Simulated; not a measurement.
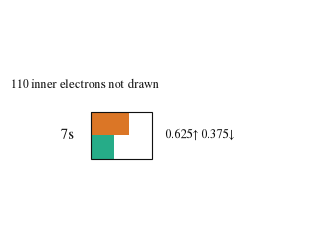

Figure 1. The outer shells as the input fills them: a box for each of the 2l + 1 orbitals, shaded by the share of the shell that is filled, up spin in the upper half and down spin in the lower, with the electron count at the right.

# Run report: Rg, atomic calculation

The neutral roentgenium atom in the configuration [Rn] 5f14 6d10 7s1 (7s: 0.625 up, 0.375 down). Computed at this level: scalar-relativistic Kohn-Sham, LDA (Slater exchange, Perdew-Wang correlation), spin-polarised, spherical densities, finite nucleus (the in-house radial solver).

Summary:

```tsv
quantity	value
outcome	converged
total energy	−45759.5532 hartree
kinetic energy	60047.6758 hartree
electron–nucleus energy	−121528.8493 hartree
Hartree energy	16371.2744 hartree
exchange–correlation energy	−649.654133 hartree
radius at density 0.001 e/bohr³	4.35 bohr
SCF iterations	15
hardware	1 CPU thread, shared host
```

Input:
```
Z 111
configuration [Rn] 5f14 6d10 7s0.625 7s0.375
relativity scalar-relativistic
functional lda,pw
spin polarised
nucleus finite rms 6.0522 fm
c 137.035999084
```

Energies in input and log are in hartree, lengths in bohr (the nuclear radius in fm).

The program's output:
```
1s      1   1.0000       -6884.81890132
2s      1   1.0000       -1395.00358477
2p      1   3.0000       -1055.70105572
3s      1   1.0000        -372.65455297
3p      1   3.0000        -282.01415086
3d      1   5.0000        -225.76697366
4s      1   1.0000        -105.59161443
4p      1   3.0000         -76.24791543
4d      1   5.0000         -54.85591822
4f      1   7.0000         -34.82358563
5s      1   1.0000         -26.93631575
5p      1   3.0000         -17.16926887
5d      1   5.0000          -9.41694950
5f      1   7.0000          -2.32652478
6s      1   1.0000          -4.64327528
6p      1   3.0000          -2.07531847
6d      1   5.0000          -0.24453847
7s      1   0.6250          -0.31877845
1s      2   1.0000       -6884.81871556
2s      2   1.0000       -1395.00350863
2p      2   3.0000       -1055.70099259
3s      2   1.0000        -372.65448288
3p      2   3.0000        -282.01408346
3d      2   5.0000        -225.76691205
4s      2   1.0000        -105.59152424
4p      2   3.0000         -76.24781207
4d      2   5.0000         -54.85581004
4f      2   7.0000         -34.82348370
5s      2   1.0000         -26.93616997
5p      2   3.0000         -17.16908743
5d      2   5.0000          -9.41671310
5f      2   7.0000          -2.32621590
6s      2   1.0000          -4.64289661
6p      2   3.0000          -2.07443795
6d      2   5.0000          -0.24149221
7s      2   0.3750          -0.31421418
Etot -45759.55319712414
Ekin 60047.675767216235
Encl -121528.84926362113
Eh 16371.27443272263
Exc -649.6541334418782
err 6.614634873599612e-10
it 15
```

Orbitals:

| orbital | occupation | energy (eV) | ⟨r⟩ (bohr) | outer maximum (bohr) |
| --- | --- | --- | --- | --- |
| 1s up | 1 | −187345.5 | 0.009989 | 0.00541 |
| 1s down | 1 | −187345.5 | 0.009989 | 0.00541 |
| 2s up | 1 | −37960.0 | 0.04193 | 0.0349 |
| 2s down | 1 | −37960.0 | 0.04193 | 0.0349 |
| 2p up | 3 | −28727.1 | 0.04206 | 0.0323 |
| 2p down | 3 | −28727.1 | 0.04206 | 0.0323 |
| 3s up | 1 | −10140.4 | 0.1094 | 0.101 |
| 3s down | 1 | −10140.4 | 0.1094 | 0.101 |
| 3p up | 3 | −7674.0 | 0.1187 | 0.109 |
| 3p down | 3 | −7674.0 | 0.1187 | 0.109 |
| 3d up | 5 | −6143.4 | 0.1095 | 0.0905 |
| 3d down | 5 | −6143.4 | 0.1095 | 0.0905 |
| 4s up | 1 | −2873.3 | 0.2334 | 0.224 |
| 4s down | 1 | −2873.3 | 0.2334 | 0.224 |
| 4p up | 3 | −2074.8 | 0.2613 | 0.250 |
| 4p down | 3 | −2074.8 | 0.2613 | 0.250 |
| 4d up | 5 | −1492.7 | 0.2699 | 0.253 |
| 4d down | 5 | −1492.7 | 0.2699 | 0.253 |
| 4f up | 7 | −947.598 | 0.2564 | 0.213 |
| 4f down | 7 | −947.595 | 0.2564 | 0.213 |
| 5s up | 1 | −732.974 | 0.4611 | 0.447 |
| 5s down | 1 | −732.971 | 0.4611 | 0.447 |
| 5p up | 3 | −467.200 | 0.5330 | 0.511 |
| 5p down | 3 | −467.195 | 0.5330 | 0.511 |
| 5d up | 5 | −256.248 | 0.6028 | 0.563 |
| 5d down | 5 | −256.242 | 0.6028 | 0.563 |
| 6s up | 1 | −126.350 | 0.9502 | 0.890 |
| 6s down | 1 | −126.340 | 0.9502 | 0.890 |
| 5f up | 7 | −63.308 | 0.7302 | 0.626 |
| 5f down | 7 | −63.300 | 0.7302 | 0.626 |
| 6p up | 3 | −56.472 | 1.198 | 1.08 |
| 6p down | 3 | −56.448 | 1.197 | 1.08 |
| 7s up | 0.625 | −8.674 | 2.567 | 2.16 |
| 7s down | 0.375 | −8.550 | 2.570 | 2.15 |
| 6d up | 5 | −6.654 | 1.861 | 1.45 |
| 6d down | 5 | −6.571 | 1.859 | 1.44 |

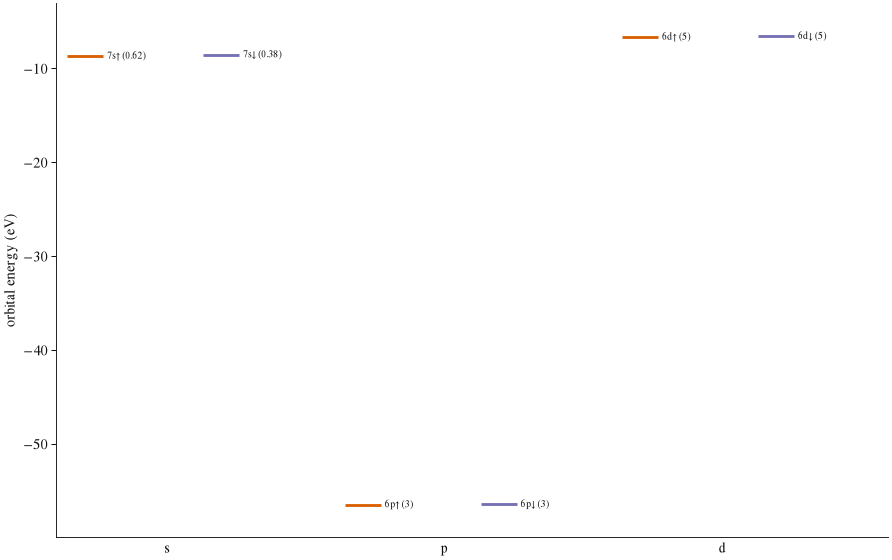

Figure 2. The outer levels are drawn (occupations in brackets, up spins at the left of each column and down spins at the right). The highest occupied level is 6d down at −6.57 eV. From the top down the occupied levels run 6d down (−6.57 eV), 6d up (−6.65 eV), 7s down (−8.55 eV), 7s up (−8.67 eV), 6p down (−56.4 eV), 6p up (−56.5 eV). The largest exchange splitting (down less up) among the shells drawn in both spins is that of 7s, 0.124 eV. The open 7s shell lies under a filled one.

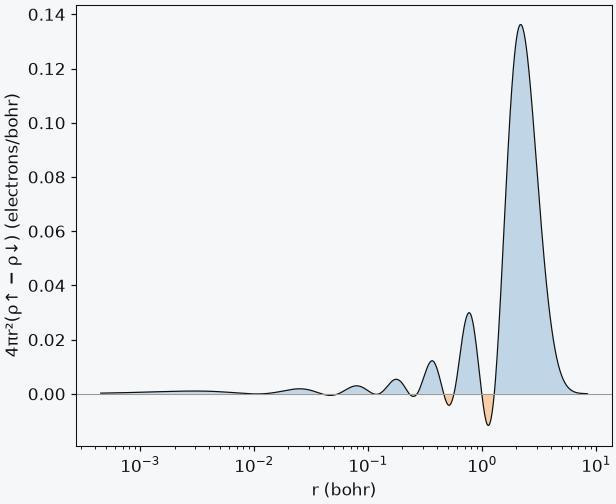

Figure 3. The radial spin density. The curve integrates to 0.25 unpaired electrons, held by 7s (+0.25). Its largest value, 0.136 electrons/bohr, lies near r = 2.2 bohr. Regions of the opposite sign hold 0.0025 electrons in all, from the polarisation of filled shells.

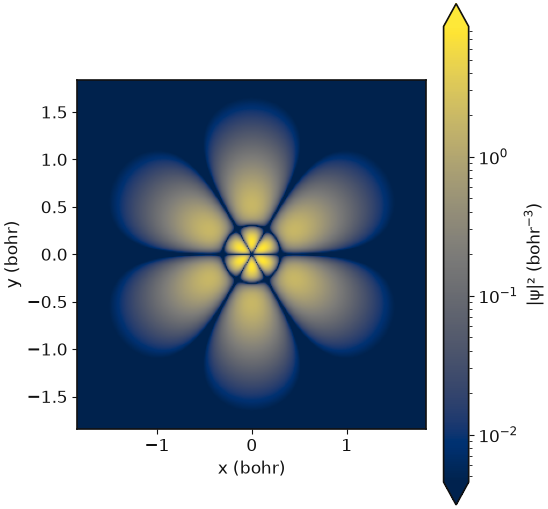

Figure 4. The 5f(y(3x²−y²)) orbital of down spin. In the xy plane through the nucleus, the colour gives |ψ|² on a logarithmic scale. The radial function comes from the spherical calculation and is multiplied by a real spherical harmonic; the overall sign is chosen so that the largest lobe of P(r) is positive; at the scalar-relativistic level it is the large component. It has three nodal planes that hold the z axis and 1 radial node, at r = 0.305 bohr. The outermost maximum of P² lies at 0.626 bohr, ⟨r⟩ = 0.730 bohr, 90 % of the charge lies within 1.10 bohr, and the eigenvalue is −63.3 eV, with 7 electrons in the shell for this spin.

Timing: the run behind this took 0.44 s of wall time on one thread (processor not recorded).
